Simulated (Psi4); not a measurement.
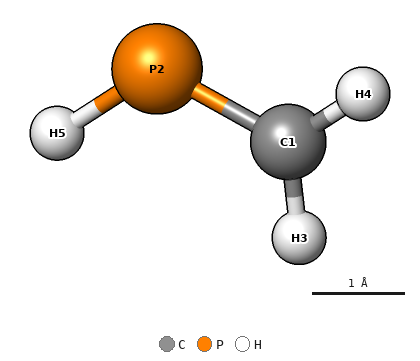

The input geometry (ball-and-stick view, seen at a tilt; atoms are numbered from 1 in the order of the input).

## Geometry relaxation of CH$_{3}$P (part 1 of 4)

CH$_{3}$P (phosphethene), SMILES C=P, computed with CAM-B3LYP/3-21G, RKS (Psi4 1.11).

The geometry comes from this level: UFF from SMILES.

**Input (calc.py)**
```python
import psi4
from rdkit import Chem
from rdkit.Chem import AllChem

psi4.set_memory(1600000000)
psi4.set_num_threads(1)
psi4.core.set_output_file('ch3p.out', False)

rd = Chem.AddHs(Chem.MolFromSmiles('C=P'))
AllChem.EmbedMolecule(rd, randomSeed=420)
AllChem.UFFOptimizeMolecule(rd, maxIters=2000)
atoms = '\n'.join(Chem.MolToXYZBlock(rd).splitlines()[2:])
molecule = psi4.geometry('0 1\n' + atoms + '')

psi4.set_options({
    'reference': 'rks',
    'geom_maxiter': 60,
})

energy_value = psi4.optimize('cam-b3lyp/3-21G')
print('E =', round(energy_value, 9))
molecule.save_xyz_file('final.xyz', False)
```

Launch command:
```bash
python calc.py
```

**The program's output**
```
gradient() will perform analytic gradient computation.

   => Loading Basis Set <=

    Name: 3-21G
    Role: ORBITAL
    Keyword: BASIS

         ---------------------------------------------------------
                                   SCF
                              RKS Reference
                        1 Threads,   1525 MiB Core
         ---------------------------------------------------------

  ==> Geometry <==

    Molecular point group: c1
    Full point group: C1

    Geometry (in Angstrom), charge = 0, multiplicity = 1:

       Center              X                  Y                   Z               Mass
    ------------   -----------------  -----------------  -----------------  -----------------
         C           -1.079486993213    -0.381855316163    -0.097875010795    12.000000000000
         P            0.470802006787     0.197780683837     0.070613989205    30.973761998420
         H           -1.281569993213    -1.198395316163    -0.782242010795     1.007825032230
         H           -1.887774993213     0.056874683837     0.476642989205     1.007825032230
         H            1.553325006787    -0.390241316163    -0.699219010795     1.007825032230

  Running in c1 symmetry.

  Rotational constants: A =      5.18620  B =      0.53601  C =      0.48580 [cm^-1]
  Rotational constants: A = 155478.43359  B =  16069.10873  C =  14563.89185 [MHz]
  Nuclear repulsion =   48.350477452378989

  Charge       = 0
  Multiplicity = 1
  Electrons    = 24
  Nalpha       = 12
  Nbeta        = 12

  ==> Algorithm <==

  SCF Algorithm Type is DF.
  DIIS enabled.
  MOM disabled.
  Fractional occupation disabled.
  Guess Type is SAD.
  Energy threshold   = 1.00e-08
  Density threshold  = 1.00e-08
  Integral threshold = 1.00e-12

  ==> Primary Basis <==

  Basis Set: 3-21G
    Blend: 3-21G
    Number of shells: 18
    Number of basis functions: 28
    Number of Cartesian functions: 28
    Spherical Harmonics?: false
    Max angular momentum: 1

  ==> DFT Potential <==

   => LibXC <=

    Version 7.1.2

   => Composite Functional: CAM-B3LYP <=

    CAM-B3LYP Hyb-GGA Exchange-Correlation Functional

    Deriv               =              1
    GGA                 =           TRUE
    Meta                =          FALSE

    Exchange Hybrid     =           TRUE
    MP2 Hybrid          =          FALSE

   => Exchange Functionals <=

    0.3500         Becke 88 [omega = 0.3300]
    0.4600   Short-range recipe for B88 functional - erf [omega = 0.3300]

   => Exact (HF) Exchange <=

    0.4600            HF,LR [omega = 0.3300]
    0.1900               HF

   => Correlation Functionals <=

    0.1900   Vosko, Wilk & Nusair (VWN5)
    0.8100   Lee, Yang & Parr

   => LibXC Density Thresholds  <==

    XC_HYB_GGA_XC_CAM_B3LYP:  1.00E-14

   => Molecular Quadrature <=

    Radial Scheme          =       TREUTLER
    Pruning Scheme         =           NONE
    Nuclear Scheme         =       TREUTLER

    Blocking Scheme        =         OCTREE
    BS radius alpha        =              1
    Pruning alpha          =              1
    Radial Points          =             75
    Spherical Points       =            302
    Total Points           =         108114
    Total Blocks           =            865
    Max Points             =            256
    Max Functions          =             28
    Weights Tolerance      =       1.00E-15

   => Loading Basis Set <=

    Name: (3-21G AUX)
    Role: JKFIT
    Keyword: DF_BASIS_SCF

  ==> Integral Setup <==

  DFHelper Memory: AOs need 0.006 GiB; user supplied 1.043 GiB.
  SCF_SUBTYPE=INCORE selected. In-core MEM_DF algorithm will be used.
  Using in-core AOs.

  ==> MemDFJK: Density-Fitted J/K Matrices <==

    J tasked:                   Yes
    K tasked:                   Yes
    wK tasked:                  Yes
    Omega:                3.300E-01
    Memory [MiB]:              1067
    Algorithm:                 Core
    Schwarz Cutoff:           1E-12
    Mask sparsity (%):       0.2551
    Fitting Condition:        1E-10

   => Auxiliary Basis Set <=

  Basis Set: (3-21G AUX)
    Blend: DEF2-UNIVERSAL-JKFIT
    Number of shells: 81
    Number of basis functions: 304
    Number of Cartesian functions: 304
    Spherical Harmonics?: false
    Max angular momentum: 4

  Cached 100.0% of DFT collocation blocks in 0.075 [GiB].

  Minimum eigenvalue in the overlap matrix is 3.5505751407E-02.
  Reciprocal condition number of the overlap matrix is 9.4926329091E-03.
    Using symmetric orthogonalization.

  ==> Pre-Iterations <==

  SCF Guess: Superposition of Atomic Densities via on-the-fly atomic UHF (no occupation information).

   -------------------------
    Irrep   Nso     Nmo
   -------------------------
     A         28      28
   -------------------------
    Total      28      28
   -------------------------

  ==> Iterations <==

                           Total Energy        Delta E     RMS |[F,P]|

   @DF-RKS iter SAD:  -378.73866876175521   -3.78739e+02   0.00000e+00
   @DF-RKS iter   1:  -379.13065116212914   -3.91982e-01   1.30278e-02 ADIIS/DIIS
   @DF-RKS iter   2:  -379.11646454616857    1.41866e-02   1.37052e-02 ADIIS/DIIS
   @DF-RKS iter   3:  -379.20140917896015   -8.49446e-02   2.23122e-03 ADIIS/DIIS
   @DF-RKS iter   4:  -379.20397765714716   -2.56848e-03   3.37381e-04 ADIIS/DIIS
   @DF-RKS iter   5:  -379.20404506990945   -6.74128e-05   9.12417e-05 DIIS
   @DF-RKS iter   6:  -379.20405038667582   -5.31677e-06   1.41434e-05 DIIS
   @DF-RKS iter   7:  -379.20405061201711   -2.25341e-07   2.01626e-06 DIIS
   @DF-RKS iter   8:  -379.20405061706845   -5.05133e-09   1.33992e-07 DIIS
   @DF-RKS iter   9:  -379.20405061709010   -2.16573e-11   1.94198e-08 DIIS
   @DF-RKS iter  10:  -379.20405061709033   -2.27374e-13   4.27907e-09 DIIS
  Energy and wave function converged.

  ==> Post-Iterations <==

   Electrons on quadrature grid:
      Ntotal   =   24.0000007589 ; deviation = 7.589e-07

    Orbital Energies [Eh]
    ---------------------

    Doubly Occupied:

       1A    -76.593686     2A    -10.232056     3A     -6.581961
       4A     -4.746900     5A     -4.745241     6A     -4.739887
       7A     -0.825229     8A     -0.641546     9A     -0.527280
      10A     -0.475217    11A     -0.334186    12A     -0.299121

    Virtual:

      13A     -0.012366    14A      0.106147    15A      0.153220
      16A      0.230534    17A      0.250157    18A      0.460637
      19A      0.514148    20A      0.525720    21A      0.555290
      22A      0.800622    23A      0.808402    24A      0.948287
      25A      1.027730    26A      1.085655    27A      1.117467
      28A      1.606493

    Final Occupation by Irrep:
              A
    DOCC [    12 ]
    NA   [    12 ]
    NB   [    12 ]

  @DF-RKS Final Energy:  -379.20405061709033

   => Energetics <=

    Nuclear Repulsion Energy =             48.3504774523789891
    One-Electron Energy =                -618.2734195919376816
    Two-Electron Energy =                 212.9965675608617346
    DFT Exchange-Correlation Energy =     -22.2776760383934089
    Empirical Dispersion Energy =           0.0000000000000000
    VV10 Nonlocal Energy =                  0.0000000000000000
    Total Energy =                       -379.2040506170903313

Computation Completed

Properties will be evaluated at   0.000000,   0.000000,   0.000000 [a0]

Properties computed using the SCF density matrix

 Multipole Moments:

 ------------------------------------------------------------------------------------
     Multipole            Electronic (a.u.)      Nuclear  (a.u.)        Total (a.u.)
 ------------------------------------------------------------------------------------

 L = 1.  Multiply by 2.5417464519 to convert [e a0] to [Debye]
 Dipole X            :          1.6595927           -1.9481410           -0.2885484
 Dipole Y            :          1.1152836           -1.6179525           -0.5026689
 Dipole Z            :          0.6226780           -1.0069562           -0.3842782
 Magnitude           :                                                    0.6954178

 ------------------------------------------------------------------------------------

	total time  =          2 seconds =       0.03 minutes

         ------------------------------------------------------------
                                   SCF GRAD
         ------------------------------------------------------------

  ==> Geometry <==

    Molecular point group: c1
    Full point group: C1

    Geometry (in Angstrom), charge = 0, multiplicity = 1:

       Center              X                  Y                   Z               Mass
    ------------   -----------------  -----------------  -----------------  -----------------
         C           -1.079486993213    -0.381855316163    -0.097875010795    12.000000000000
         P            0.470802006787     0.197780683837     0.070613989205    30.973761998420
         H           -1.281569993213    -1.198395316163    -0.782242010795     1.007825032230
         H           -1.887774993213     0.056874683837     0.476642989205     1.007825032230
         H            1.553325006787    -0.390241316163    -0.699219010795     1.007825032230

  Nuclear repulsion =   48.350477452378989

  ==> Basis Set <==

  Basis Set: 3-21G
    Blend: 3-21G
    Number of shells: 18
    Number of basis functions: 28
    Number of Cartesian functions: 28
    Spherical Harmonics?: false
    Max angular momentum: 1

  ==> DFJKGrad: Density-Fitted SCF Gradients <==

    Gradient:                    1
    J tasked:                  Yes
    K tasked:                  Yes
    wK tasked:                 Yes
    Omega:               3.300E-01
    Integrals threads:           1
    Memory [MiB]:             1144
    Schwarz Cutoff:          1E-12
    Fitting Condition:       1E-10

   => Auxiliary Basis Set <=

  Basis Set: (3-21G AUX)
    Blend: DEF2-UNIVERSAL-JKFIT
    Number of shells: 81
    Number of basis functions: 304
    Number of Cartesian functions: 304
    Spherical Harmonics?: false
    Max angular momentum: 4

   => Molecular Quadrature <=

    Radial Scheme          =       TREUTLER
    Pruning Scheme         =           NONE
    Nuclear Scheme         =       TREUTLER

    Blocking Scheme        =         OCTREE
    BS radius alpha        =              1
    Pruning alpha          =              1
    Radial Points          =             75
    Spherical Points       =            302
    Total Points           =         108114
    Total Blocks           =            865
    Max Points             =            256
    Max Functions          =             28
    Weights Tolerance      =       1.00E-15

  -Total Gradient:
     Atom            X                  Y                   Z
    ------   -----------------  -----------------  -----------------
       1       -0.005379744900     0.026475404095     0.024881223559
       2       -0.023008795420    -0.044766851898    -0.034829662638
       3        0.011969361547     0.000766205056    -0.002014853048
       4       -0.003557007824     0.000413437201     0.001171900676
       5        0.019989846323     0.017110171207     0.010786849343

	total time  =          0 seconds =       0.00 minutes

    			-----------------------------------------

    			 OPTKING 3.0: for geometry optimizations

    			        with contributions from

    			-----------------------------------------

	                            ===> Fragment 1 <==

	 Z (Atomic Numbers)          Masses                          Geom
	       6.000000            12.000000         -2.03993477 -0.72160197 -0.18495696
	      15.000000            30.973762          0.88968685  0.37375133  0.13344110
	       1.000000             1.007825         -2.42181630 -2.26463894 -1.47822316
	       1.000000             1.007825         -3.56737772  0.10747758  0.90072471
	       1.000000             1.007825          2.93535885 -0.73744921 -1.32133243

	 - Coordinate -           - BOHR/RAD -       - ANG/DEG -
	 R(1,2)           =         3.143861           1.663659
	 R(1,3)           =         2.049228           1.084405
	 R(1,4)           =         2.049185           1.084382
	 R(2,5)           =         2.745161           1.452676
	 B(1,2,5)         =         2.094059         119.980758
	 B(2,1,3)         =         2.094300         119.994552
	 B(2,1,4)         =         2.094366         119.998356
	 B(3,1,4)         =         2.094519         120.007092
	 D(3,1,2,5)       =        -0.000000          -0.000000
	 D(4,1,2,5)       =         3.141593         180.000000

	        --- Internal Coordinate Step in ANG or DEG, aJ/ANG or AJ/DEG ---
	-------------------------------------------------------------------------------
	           Coordinate      Previous         Force          Change          New
	           ----------      --------        ------          ------        ------
	               R(1,2)       1.66366        0.12266        0.01788       1.68154
	               R(1,3)       1.08440        0.01265        0.00209       1.08649
	               R(1,4)       1.08438       -0.02836       -0.00468       1.07970
	               R(2,5)       1.45268       -0.01854       -0.00528       1.44739
	             B(1,2,5)     119.98076       -0.00592      -22.96494      97.01582
	             B(2,1,3)     119.99455        0.00133        5.17338     125.16793
	             B(2,1,4)     119.99836       -0.00079       -3.05234     116.94602
	             B(3,1,4)     120.00709       -0.00055       -2.12104     117.88605
	           D(3,1,2,5)      -0.00000        0.00000        0.00000       0.00000
	           D(4,1,2,5)     180.00000       -0.00000        0.00000     180.00000
	-------------------------------------------------------------------------------

	                                 ==> Convergence Check <==

	Measures of convergence in internal coordinates in au.

	Criteria marked as inactive (o), active & met (*), and active & unmet ( ).

	----------------------------------------------------------------------------------------------~
	   Step    Total Energy     Delta E     Max Force     RMS Force      Max Disp      RMS Disp   ~
	----------------------------------------------------------------------------------------------~
	  Convergence Criteria     1.00e-06 *    3.00e-04 *             o    1.20e-03 *             o~
	----------------------------------------------------------------------------------------------~
	     1    -379.20405062   -3.79e+02      7.78e-02      2.60e-02 o    4.01e-01      1.32e-01 o  ~
	----------------------------------------------------------------------------------------------

Next Geometry in Ang
	Fragment 1 (Ang)

	    C  -0.9922641793  -0.3767731577  -0.1130064888
	    P   0.5045489704   0.3305377958   0.1816814363
	    H  -1.1723391861  -1.1954502066  -0.8042461403
	    H  -1.8362899921   0.0193406983   0.4314765943
	    H   1.2716394210  -0.4934917106  -0.7279844555

    Structure for next step:
    Molecular point group: c1
    Full point group: C1

    Geometry (in Angstrom), charge = 0, multiplicity = 1:
```

The Psi4 run behind this (5 atoms in its input) took 11 s of wall time on one thread of AMD EPYC 9R45 (Zen 5). The host was shared, so the time is rough.
